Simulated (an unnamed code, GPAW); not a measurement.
# A 9-layer slab of Cr(100): work function by functional and basis

Aim: the work function of both faces of a 9-layer slab of Cr(100), and its spread over functionals and bases.

Calculated with GPAW 26.7.0 and the unnamed code; unnamed-code plane waves; slab in vacuum with a dipole correction, relaxation, in the first sound run; inputs show where later runs differ.

### Step 1. Starting point

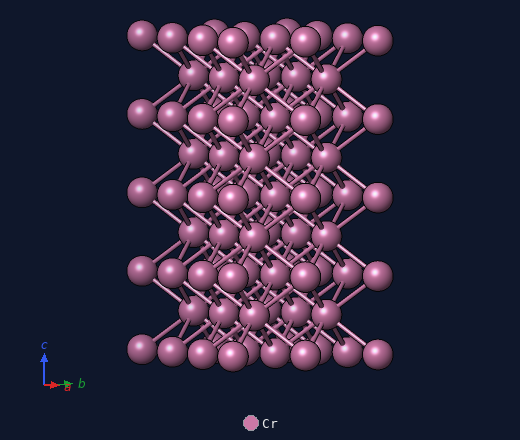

Start, viewed from the side, with the c axis up; chromium pink. 3×2×1 cells are drawn. Some periodic images of atoms are drawn too.

The cell holds 9 atoms: 9 Cr. Cell: a = 2.880 Å, b = 2.880 Å, c = 27.520 Å, α = 90.0°, β = 90.0°, γ = 90.0°. Vacuum lies along c.

### Step 2. Relaxing the atoms

The atoms are relaxed first, since the surface dipole, and with it the work function, follows the positions of the outer layers. The lowest 4 atoms are held at bulk positions and keep their forces.

input.yaml reads:

```yaml
crystal:
  lattice:
    - [2.88, 0.0, 0.0]
    - [0.0, 2.88, 0.0]
    - [0.0, 0.0, 27.52]
  atoms:
    - { symbol: Cr, position: [0.0, 0.0, 0.2906976744], spin: 2.0 }
    - { symbol: Cr, position: [0.5, 0.5, 0.3430232558], spin: -2.0 }
    - { symbol: Cr, position: [0.0, 0.0, 0.3953488372], spin: 2.0 }
    - { symbol: Cr, position: [0.5, 0.5, 0.4476744186], spin: -2.0 }
    - { symbol: Cr, position: [0.0, 0.0, 0.5], spin: 2.0 }
    - { symbol: Cr, position: [0.5, 0.5, 0.5523255814], spin: -2.0 }
    - { symbol: Cr, position: [0.0, 0.0, 0.6046511628], spin: 2.0 }
    - { symbol: Cr, position: [0.5, 0.5, 0.6569767442], spin: -2.0 }
    - { symbol: Cr, position: [0.0, 0.0, 0.7093023256], spin: 2.0 }
magnetization:
  spin_polarized: true
kpoints:
  mp_grid: { grid: [11, 11, 1] }
hamiltonian:
  xc: pbe
scf:
  occupations: { method: fermi_dirac, width: 0.1 }
efield:
  axis: 3
  dipole_correction: true
  ramp_width: 0.05
relax:
  f_tol: 0.02
  max_steps: 60
  constraints: [{ sites: [0, 1, 2, 3] }]
output:
  write_potential: true
  write_density: true
  volumetric_format: npy
```

The run is started by

```bash
$ dft run input.yaml --threads 4 --pin off --max-ram 8192MiB --backend cpu --events-out ev --progress --plain --runs-dir out
```

Numbers of over 12 decimals in the logs are rounded to 6 here.

The log of the run:

```text
Engine: dft, aarch64-unknown-linux-gnu
Pseudopotentials: kind: paw
Pseudopotential: Cr, paw, valence charge 14, recommended cutoff 420 eV (normal), Cr.paw
Functional definition: PBE
  parameter kappa = 0.804
  parameter beta = 0.066725
  exchange = pbe_x(kappa = kappa, mu = beta*pi^2/3)
  correlation = pbe_c(beta = beta)
Crystal: 9 atoms, lattice volume = 228.262 Å³
Basis set: ecut = 420 eV, 4415 PW (Γ), exchange–correlation on 40×40×384 points (8 copies of the dense FFT grid, shifted against one another)
Bands: 87, of which v1, the nominal top of the filled ones, is band 63 counted from 1 (62 counted from 0)
Symmetry: 8 space group operations
k-points: 21 of 121
Non-local potential: Cr, projectors of the file, l = 0: 3, l = 1: 2, l = 2: 3, l = 3: 1
PAW form: soft (Blöchl's): semilocal exchange-correlation on the pseudo side does not see the compensation charge
PAW one-centre angular grid: Cr, 590 points (default); XC on 64 Gauss nodes
Initial density: superposition of atomic densities (neutral atoms: chi_scale 0, normalization atom)
Starting moments: Σ|m| = 18 μB on 9 of 9 sites
Initial wavefunctions: pseudopotential atomic-orbital guess
Functional: x = pbe(κ = 0.804, μ = 0.219515), c = pbe(β = 0.066725)
SCF iter   1: F=—  HF=-30414.370698 eV  |F-HF|=—  |Δ(HF+E_count)|=         —  Δρ=7.82e-2 (↑7.38e-2 ↓7.82e-2)  dr2=6.58e1  dr2_m=9.79e-1  M=2.509 μB ∫|m|=13.452 μB  β_m=1.00  ethr=3.10e-3  p=0.000 e·Å  D=9.99e-14 V/Å  ΔV_dip=-0.00 eV  dr2_dipole=1.71e-7  V_vac-E_F(+/−)=6.51/6.51 eV  ⟨swp⟩=8.1  Hψ=16740  notcnv=0
Mixer restart at iter 1: flushing history
efield: sawtooth ramp at fractional position 0.9750 (placed from the atoms, in the widest stretch of the axis that holds none; the zero of the levels goes with the place), width 0.0500; the density the first Hamiltonian is built on has a dipole p = 0.000 e·Å; the dipole correction subtracts the counter field D = 9.99e-14 V/Å, which shifts the + side's vacuum level by -0.00 eV against the − side's; the planar-averaged density in the ramp window peaks in size at 1.8e-6 e/Å³
preconditioner: auto → LDOS  [metal: Δε(μ)=0.013 eV  Ē_g=5.063 eV  σ=0.100 eV  W_gap=0.03  n_scr=64 (ndim 8)  ℏωp=18.1 eV  f_vac=0.465  D(μ)=4.58/eV (n_scr^D=16)]
spin=Collinear: LDOS preconditioning applied to the charge; magnetization (m = ρ↑ − ρ↓) channel mixes plain (no charge-response kernel on spin).
SCF iter   2: F=—  HF=-30397.455040 eV  |F-HF|=—  |Δ(HF+E_count)|=    1.69e1  Δρ=2.79e-2 (↑2.20e-2 ↓2.79e-2)  dr2=9.19e0  dr2_m=2.84e-1  M=2.748 μB ∫|m|=14.596 μB  β_m=0.34  ethr=3.10e-3  p=-0.000 e·Å  D=-6.77e-6 V/Å  ΔV_dip=0.00 eV  dr2_dipole=7.64e-10  V_vac-E_F(+/−)=5.16/5.16 eV  ⟨swp⟩=3.1  Hψ=9579  notcnv=0  defer=33
density mixer auto → msr1: a metal under ldos (density of states about μ 2.07 of a free-electron gas's, 64 screened modes)
SCF iter   3: F=—  HF=-30396.089957 eV  |F-HF|=—  |Δ(HF+E_count)|=    1.37e0  Δρ=1.80e-2 (↑1.55e-2 ↓1.80e-2)  dr2=6.08e-1  dr2_m=3.95e-1  M=2.958 μB ∫|m|=14.917 μB  β_m=0.58  ethr=3.10e-3  p=-0.000 e·Å  D=-6.44e-6 V/Å  ΔV_dip=0.00 eV  dr2_dipole=1.33e-9  V_vac-E_F(+/−)=4.35/4.35 eV  ⟨swp⟩=2.4  Hψ=6237  notcnv=0  defer=10
SCF iter   4: F=—  HF=-30396.289372 eV  |F-HF|=—  |Δ(HF+E_count)|=   1.99e-1  Δρ=6.82e-3 (↑6.82e-3 ↓6.64e-3)  dr2=3.42e-2  dr2_m=8.53e-2  M=3.308 μB ∫|m|=15.046 μB  β_m=0.79  ethr=4.83e-4  p=-0.000 e·Å  D=-4.65e-6 V/Å  ΔV_dip=0.00 eV  dr2_dipole=8.82e-9  V_vac-E_F(+/−)=3.94/3.94 eV  ⟨swp⟩=3.1  Hψ=6570  notcnv=0  defer=7
SCF iter   5: F=—  HF=-30396.643687 eV  |F-HF|=—  |Δ(HF+E_count)|=         —  Δρ=1.73e-2 (↑1.73e-2 ↓1.50e-2)  dr2=8.23e-2  dr2_m=5.27e-1  M=3.969 μB ∫|m|=15.823 μB  β_m=0.79  ethr=2.72e-5  p=0.000 e·Å  D=2.64e-7 V/Å  ΔV_dip=-0.00 eV  dr2_dipole=9.28e-9  V_vac-E_F(+/−)=3.79/3.79 eV  ⟨swp⟩=3.4  Hψ=8555  notcnv=0  defer=7
SCF iter   6: F=—  HF=-30396.556057 eV  |F-HF|=—  |Δ(HF+E_count)|=   8.76e-2  Δρ=2.90e-3 (↑2.90e-3 ↓2.51e-3)  dr2=3.57e-2  dr2_m=7.77e-3  M=4.021 μB ∫|m|=15.795 μB  β_m=0.82  ethr=2.72e-5  p=0.000 e·Å  D=2.29e-6 V/Å  ΔV_dip=-0.00 eV  dr2_dipole=3.12e-9  V_vac-E_F(+/−)=3.70/3.70 eV  ⟨swp⟩=2.8  Hψ=7732  notcnv=0  defer=7
SCF iter   7: F=—  HF=-30396.574588 eV  |F-HF|=—  |Δ(HF+E_count)|=   1.85e-2  Δρ=5.12e-3 (↑4.91e-3 ↓5.12e-3)  dr2=5.15e-2  dr2_m=3.84e-2  M=4.025 μB ∫|m|=15.670 μB  β_m=0.68  ethr=2.72e-5  p=0.000 e·Å  D=5.08e-8 V/Å  ΔV_dip=-0.00 eV  dr2_dipole=7.96e-10  V_vac-E_F(+/−)=3.72/3.72 eV  ⟨swp⟩=2.3  Hψ=7472  notcnv=0  defer=7  recentre
SCF iter   8: F=—  HF=-30396.553625 eV  |F-HF|=—  |Δ(HF+E_count)|=   2.10e-2  Δρ=1.56e-3 (↑1.56e-3 ↓1.54e-3)  dr2=1.71e-3  dr2_m=4.58e-3  M=4.024 μB ∫|m|=15.582 μB  β_m=0.84  ethr=2.72e-5  p=0.000 e·Å  D=3.16e-7 V/Å  ΔV_dip=-0.00 eV  dr2_dipole=5.14e-11  V_vac-E_F(+/−)=3.70/3.70 eV  ⟨swp⟩=2.7  Hψ=7774  notcnv=0  defer=8
SCF iter   9: F=—  HF=-30396.553000 eV  |F-HF|=—  |Δ(HF+E_count)|=   6.26e-4  Δρ=7.50e-4 (↑7.50e-4 ↓4.64e-4)  dr2=2.19e-3  dr2_m=2.73e-4  M=4.028 μB ∫|m|=15.489 μB  β_m=0.78  ethr=1.35e-6  p=0.000 e·Å  D=1.71e-7 V/Å  ΔV_dip=-0.00 eV  dr2_dipole=2.80e-10  V_vac-E_F(+/−)=3.68/3.68 eV  ⟨swp⟩=2.8  Hψ=7209  notcnv=0  defer=8
SCF iter  10: F=—  HF=-30396.552606 eV  |F-HF|=—  |Δ(HF+E_count)|=   3.93e-4  Δρ=5.82e-4 (↑5.82e-4 ↓4.35e-4)  dr2=7.70e-4  dr2_m=3.92e-4  M=4.034 μB ∫|m|=15.510 μB  β_m=0.62  ethr=1.35e-6  p=0.000 e·Å  D=1.27e-7 V/Å  ΔV_dip=-0.00 eV  dr2_dipole=1.30e-10  V_vac-E_F(+/−)=3.69/3.69 eV  ⟨swp⟩=2.1  Hψ=6356  notcnv=0  defer=8
SCF iter  11: F=—  HF=-30396.552436 eV  |F-HF|=—  |Δ(HF+E_count)|=   1.71e-4  Δρ=1.75e-4 (↑1.75e-4 ↓1.61e-4)  dr2=6.21e-5  dr2_m=4.29e-5  M=4.031 μB ∫|m|=15.523 μB  β_m=0.57  ethr=6.11e-7  p=0.000 e·Å  D=7.74e-8 V/Å  ΔV_dip=-0.00 eV  dr2_dipole=1.30e-12  V_vac-E_F(+/−)=3.69/3.69 eV  ⟨swp⟩=2.6  Hψ=6002  notcnv=0  defer=8
SCF iter  12: F=—  HF=-30396.552420 eV  |F-HF|=—  |Δ(HF+E_count)|=   1.58e-5  Δρ=5.24e-5 (↑5.24e-5 ↓4.72e-5)  dr2=3.71e-6  dr2_m=4.41e-6  M=4.030 μB ∫|m|=15.517 μB  β_m=0.62  ethr=4.93e-8  p=0.000 e·Å  D=3.24e-8 V/Å  ΔV_dip=-0.00 eV  dr2_dipole=3.11e-13  V_vac-E_F(+/−)=3.69/3.69 eV  ⟨swp⟩=2.7  Hψ=6413  notcnv=0  defer=8
SCF iter  13: F=-30396.552421 eV  HF=-30396.552422 eV  |F-HF|=1.72e-6  |Δ(HF+E_count)|=   2.43e-6  Δρ=2.01e-5 (↑2.01e-5 ↓8.21e-6)  dr2=2.18e-6  dr2_m=2.41e-7  M=4.030 μB ∫|m|=15.519 μB  ethr=2.94e-9  p=0.000 e·Å  D=1.18e-8 V/Å  ΔV_dip=-0.00 eV  dr2_dipole=2.85e-12  V_vac-E_F(+/−)=3.70/3.70 eV  ⟨swp⟩=8.9  Hψ=27206  notcnv=0
SCF 1 converged in 13 iterations: F = -30396.552421 eV  dr2 = 2.18e-6
[...]
preconditioner: auto → LDOS  [metal: Δε(μ)=0.015 eV  Ē_g=4.031 eV  σ=0.100 eV  W_gap=0.04  n_scr=14 (ndim 8)  ℏωp=18.1 eV  f_vac=0.474  D(μ)=4.61/eV (n_scr^D=16)]
spin=Collinear: LDOS preconditioning applied to the charge; magnetization (m = ρ↑ − ρ↓) channel mixes plain (no charge-response kernel on spin).
SCF iter   2: F=—  HF=-30396.577385 eV  |F-HF|=—  |Δ(HF+E_count)|=   2.47e-4  Δρ=4.16e-4 (↑4.14e-4 ↓4.16e-4)  dr2=1.23e-3  dr2_m=1.54e-4  M=3.964 μB ∫|m|=15.021 μB  β_m=0.39  ethr=2.54e-6  p=-0.001 e·Å  D=-5.47e-4 V/Å  ΔV_dip=0.02 eV  dr2_dipole=4.64e-4  V_vac-E_F(+/−)=3.71/3.70 eV  ⟨swp⟩=1.7  Hψ=4399  notcnv=0  defer=10
density mixer auto → msr1: a metal under ldos (density of states about μ 2.06 of a free-electron gas's, 64 screened modes)
SCF iter   3: F=—  HF=-30396.577097 eV  |F-HF|=—  |Δ(HF+E_count)|=   2.88e-4  Δρ=2.83e-4 (↑2.73e-4 ↓2.83e-4)  dr2=3.18e-4  dr2_m=1.30e-4  M=3.964 μB ∫|m|=15.015 μB  β_m=0.58  ethr=9.74e-7  p=-0.001 e·Å  D=-5.15e-4 V/Å  ΔV_dip=0.01 eV  dr2_dipole=1.70e-4  V_vac-E_F(+/−)=3.71/3.70 eV  ⟨swp⟩=2.0  Hψ=4733  notcnv=0  defer=10
SCF iter   4: F=—  HF=-30396.577292 eV  |F-HF|=—  |Δ(HF+E_count)|=   1.95e-4  Δρ=1.11e-4 (↑1.11e-4 ↓9.16e-5)  dr2=1.14e-5  dr2_m=1.69e-5  M=3.966 μB ∫|m|=15.025 μB  β_m=0.68  ethr=2.52e-7  p=-0.001 e·Å  D=-5.14e-4 V/Å  ΔV_dip=0.01 eV  dr2_dipole=1.74e-8  V_vac-E_F(+/−)=3.71/3.70 eV  ⟨swp⟩=2.0  Hψ=6109  notcnv=0  defer=10
SCF iter   5: F=—  HF=-30396.577310 eV  |F-HF|=—  |Δ(HF+E_count)|=   1.84e-5  Δρ=1.02e-4 (↑8.73e-5 ↓1.02e-4)  dr2=2.84e-5  dr2_m=1.54e-5  M=3.967 μB ∫|m|=15.032 μB  β_m=0.68  ethr=9.05e-9  p=-0.001 e·Å  D=-5.59e-4 V/Å  ΔV_dip=0.02 eV  dr2_dipole=8.17e-6  V_vac-E_F(+/−)=3.71/3.70 eV  ⟨swp⟩=3.0  Hψ=7684  notcnv=0  defer=10
SCF iter   6: F=—  HF=-30396.577313 eV  |F-HF|=—  |Δ(HF+E_count)|=   2.76e-6  Δρ=1.94e-5 (↑1.55e-5 ↓1.94e-5)  dr2=2.44e-6  dr2_m=2.72e-7  M=3.967 μB ∫|m|=15.033 μB  β_m=0.65  ethr=9.05e-9  p=-0.001 e·Å  D=-6.02e-4 V/Å  ΔV_dip=0.02 eV  dr2_dipole=6.68e-7  V_vac-E_F(+/−)=3.72/3.70 eV  ⟨swp⟩=2.1  Hψ=6512  notcnv=0  defer=10
SCF iter   7: F=—  HF=-30396.577314 eV  |F-HF|=—  |Δ(HF+E_count)|=   1.06e-6  Δρ=7.79e-6 (↑7.79e-6 ↓7.70e-6)  dr2=5.14e-7  dr2_m=1.09e-7  M=3.967 μB ∫|m|=15.035 μB  β_m=0.71  ethr=1.94e-9  p=-0.001 e·Å  D=-6.25e-4 V/Å  ΔV_dip=0.02 eV  dr2_dipole=2.16e-7  V_vac-E_F(+/−)=3.72/3.70 eV  ⟨swp⟩=2.2  Hψ=5107  notcnv=0  defer=10
SCF iter   8: F=—  HF=-30396.577314 eV  |F-HF|=—  |Δ(HF+E_count)|=   1.85e-7  Δρ=5.05e-6 (↑5.05e-6 ↓4.67e-6)  dr2=5.76e-8  dr2_m=4.09e-8  M=3.967 μB ∫|m|=15.035 μB  β_m=0.79  ethr=4.08e-10  p=-0.001 e·Å  D=-6.30e-4 V/Å  ΔV_dip=0.02 eV  dr2_dipole=4.52e-9  V_vac-E_F(+/−)=3.72/3.70 eV  ⟨swp⟩=2.5  Hψ=5510  notcnv=0  defer=10
SCF iter   9: F=—  HF=-30396.577314 eV  |F-HF|=—  |Δ(HF+E_count)|=   6.90e-8  Δρ=4.13e-6 (↑4.13e-6 ↓3.62e-6)  dr2=1.06e-7  dr2_m=9.39e-9  M=3.967 μB ∫|m|=15.035 μB  β_m=0.69  ethr=4.57e-11  p=-0.001 e·Å  D=-6.36e-4 V/Å  ΔV_dip=0.02 eV  dr2_dipole=2.14e-10  V_vac-E_F(+/−)=3.72/3.70 eV  ⟨swp⟩=3.4  Hψ=8564  notcnv=0  defer=10
SCF iter  10: F=-30396.577314 eV  HF=-30396.577314 eV  |F-HF|=3.35e-8  |Δ(HF+E_count)|=   1.37e-9  Δρ=2.13e-6 (↑2.13e-6 ↓1.62e-6)  dr2=3.53e-8  dr2_m=1.25e-9  M=3.967 μB ∫|m|=15.035 μB  ethr=4.57e-11  p=-0.001 e·Å  D=-6.36e-4 V/Å  ΔV_dip=0.02 eV  dr2_dipole=8.14e-10  V_vac-E_F(+/−)=3.72/3.70 eV  ⟨swp⟩=6.8  Hψ=21657  notcnv=0
SCF 5 converged in 10 iterations: F = -30396.577314 eV  dr2 = 3.53e-8
relax step   5: F+E_penalty+E_count = -30396.57731413 eV  Δ(F+E_penalty+E_count) = -4.266e-4 eV  max|allowed force component| = 1.305e-3 eV/Å  Δτ_max = 0.0058 Å  (10 SCF iters, accepted)
NSCF: frozen V_eff on 21 k-points
the band table was solved once a step of the walk had ended and its energy, with any forces and stress, was formed, with the checks that follow a solve (16079 applications of the Hamiltonian). They found nothing against the state; the energy, forces and stress were not computed again (output.eigenvalues in the input reference)
WARN: The output density's exchange-correlation potential varies sharply where the density is thin. Do not read a vacuum level from v_tot or v_xc, or from such a field of the output density. On a cell that repeats whose density bears no net charge and no dipole along the vacuum's axis use v_es (v_loc + v_h of the components); under efield.dipole_correction with no amplitude use v_es + v_field, which holds any externa [...]
SCF converged after 10 iterations
Magnetization: 3.9674 μB (64.9837 up, 61.0163 down)
Absolute magnetization: 15.0352 μB (∫|ρ↑−ρ↓|, with the PAW one-centre terms)
Spin contamination: 2.8317 ħ² per cell (⟨S²⟩ above its minimum at these occupations)
Per-site moments (μB) at R_I (Å): [(2.594726, 1.028838), (-1.505664, 1.028838), (1.180382, 1.028838), (-1.103048, 1.024447), (1.067010, 1.024447), (-1.084673, 1.022506), (1.185393, 1.022506), (-1.400097, 1.006788), (2.375119, 1.006788)]
Free energy (F): -30396.577314 eV
Harris-Foulkes:  -30396.577314 eV  (|F-HF|=3.35e-8)
Internal energy: -30396.414677 eV  (E = F + TS)
E sigma→0 (E₀):  -30396.495996 eV
Entropy (-TS):   -0.162637 eV (-18.071 meV/atom)
Fermi energy:    6.964880 eV
Dipole field:    D = -0.000600 V/Å  (p = -0.000757 e·Å, saw-weighted, corrected)
Work function:   Φ+ = 3.7158 eV   Φ− = 3.6993 eV
Levels:          The Fermi level and band energies are counted from a zero that moves with the ramp; work functions are not
--- Per-component energies (eV) ---
  E_band       = -2843.990370
  E_kinetic    = 3083.301267
  E_local      = -236844.664958  (includes V_loc(G=0)·N_el)
  E_nonlocal   = 719.433003
  E_hartree    = 116982.819933
  E_xc         = -1255.069854
  E_vxc        = -1600.641584  (∫ρ·V_xc dr)
  E_paw        = -10763.122338  (= ΣΔE_a)
  E_vpaw       = -2167.047258  (= ΣTr[D̂ρ^β])
  E_aug_tail   = 0.003294  (compensation charges beyond the density's cutoff)
  E_efield     = 0.000000  (sawtooth field / dipole correction)
  E_vefield    = -0.001659  (∫n·V_field dr)
  E_ewald      = 97680.884976
  E_smearing   = -0.162637  (= −TS)
  E_closure    = -0.000000  (closes the sum)
  Σ components = -30396.577314   (vs F -30396.577314, Δ=0.00e0)
--- Forces (eV/Å), atoms counted from 1 ---
  atom   1  Cr     0.00000000     0.00000000     0.41548743
  atom   2  Cr    -0.00000000     0.00000000    -0.44689169
  atom   3  Cr    -0.00000000     0.00000000     0.09218388
  atom   4  Cr     0.00000000     0.00000000    -0.06226091
  atom   5  Cr     0.00000000     0.00000000     0.00021692
  atom   6  Cr     0.00000000     0.00000000    -0.00078165
  atom   7  Cr    -0.00000000     0.00000000     0.00040235
  atom   8  Cr     0.00000000     0.00000000     0.00130527
  atom   9  Cr    -0.00000000     0.00000000     0.00030823
  max |Σ_I F_I| component: 3.02e-5 eV/Å
--- Band table (eV; the first three rows and the last of 42) ---
  k-point 0 ↑: bands = [... 59 lower, 6.1005, 6.1112, 6.1112, 6.1375, 6.3109, 6.3197, 6.5422, 6.8360, ... 20 higher]
  k-point 1 ↑: bands = [... 59 lower, 6.1021, 6.2201, 6.3016, 6.3622, 6.4493, 6.6105, 6.6617, 6.7752, ... 20 higher]
  k-point 2 ↑: bands = [... 59 lower, 6.0383, 6.0977, 6.2865, 6.4514, 6.6489, 6.6760, 6.7070, 6.7632, ... 20 higher]
  k-point 20 ↓: bands = [... 59 lower, 7.0101, 7.1720, 7.9940, 7.9979, 8.0896, 8.1417, 8.1554, 8.1726, ... 20 higher]
--- Relaxed structure (5 steps of the walk, 4 accepted, 0 SCFs on fresh bases) ---
  F+E_penalty+E_count = -30396.57731413 eV   max|allowed force component| = 1.305e-3 eV/Å
  atoms:
    - { symbol: Cr, position: [0.0, 0.0, 0.2906976744] }
    - { symbol: Cr, position: [0.5, 0.5, 0.3430232558] }
    - { symbol: Cr, position: [0.0, 0.0, 0.395349] }
    - { symbol: Cr, position: [0.5, 0.5, 0.4476744186] }
    - { symbol: Cr, position: [0, 0.0, 0.499327] }
    - { symbol: Cr, position: [0.5, 0.5, 0.551546] }
    - { symbol: Cr, position: [0, 0.0, 0.602900] }
    - { symbol: Cr, position: [0.5, 0.5, 0.656710] }
    - { symbol: Cr, position: [0, 0.0, 0.705594] }
```

Wall time 3 min (4 threads of Arm Neoverse V1, shared host); peak memory 1.1 GiB.

Relaxation path:

```csv
step,energy less that of the first step (eV),largest force component (eV/Å)
1,0.0000,0.4574
2,-0.0167,0.3216
3,-0.0245,0.0870
4,-0.0233,0.1805
5,-0.0249,0.0013
```

Relaxation step 4 was tried and not accepted.

The run keeps the 8 symmetry operations that it works with, so distortions that break them were not tested.

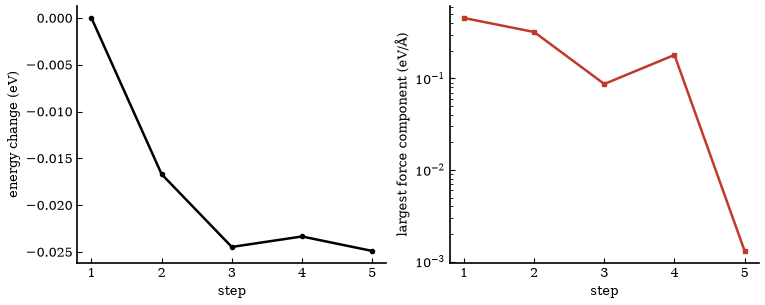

Energy and largest force along the relaxation.

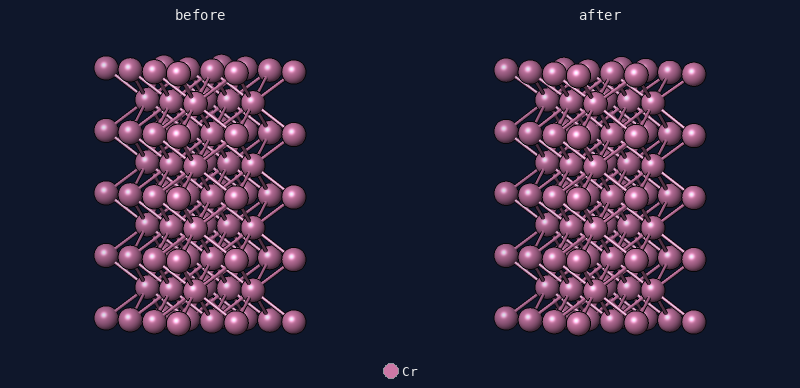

Before and after, at one scale.

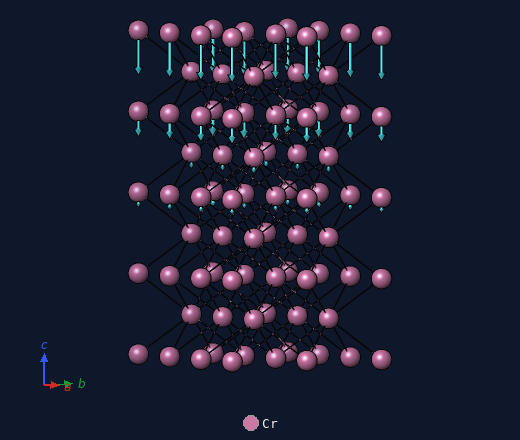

Displacements in the relaxation, exaggerated; the longest in the cell stands for 0.10 Å. 3×2×1 cells are drawn. Some periodic images of atoms are drawn too.

The atoms that moved most (Å):

```csv
atom,dx,dy,dz,length
Cr9,0.000,0.000,-0.102,0.102
Cr7,0.000,0.000,-0.048,0.048
Cr6,0.000,0.000,-0.021,0.021
Cr5,0.000,0.000,-0.019,0.019
Cr8,0.000,0.000,-0.007,0.007
```

The relaxed structure:

```
Cr
1.0
     2.88000    0.00000    0.00000
     0.00000    2.88000    0.00000
     0.00000    0.00000   27.52000
Cr
9
Direct
  0.00000 0.00000 0.29070
  0.50000 0.50000 0.34302
  0.00000 0.00000 0.39535
  0.50000 0.50000 0.44767
  0.00000 0.00000 0.49933
  0.50000 0.50000 0.55155
  0.00000 0.00000 0.60290
  0.50000 0.50000 0.65671
  0.00000 0.00000 0.70559
```

Numbers from this step:

```
free energy             : -30396.5773 eV
smearing term TS        : 0.1626 eV
total moment            : 3.967 μB
absolute magnetization  : 15.04 μB
symmetry operations     : 8
upper work function     : 3.716 eV
lower work function     : 3.699 eV
dipole along the normal : -7.57e-4 e·Å
dipole field            : -6.00e-4 V/Å
vacuum level above      : 10.68 eV
vacuum level below      : 10.66 eV
```

(Part 1 of 4 ends here.)

[Logs are printed without paths, hosts, clocks, repeated set-up lines and the standing remarks that a program may print on its own settings, such as how far it seeks lower states.]

[Hosts, paths, dates, database ids (printed as entryN), source tags and the programs' standing remarks are cut or masked in the printed files.]
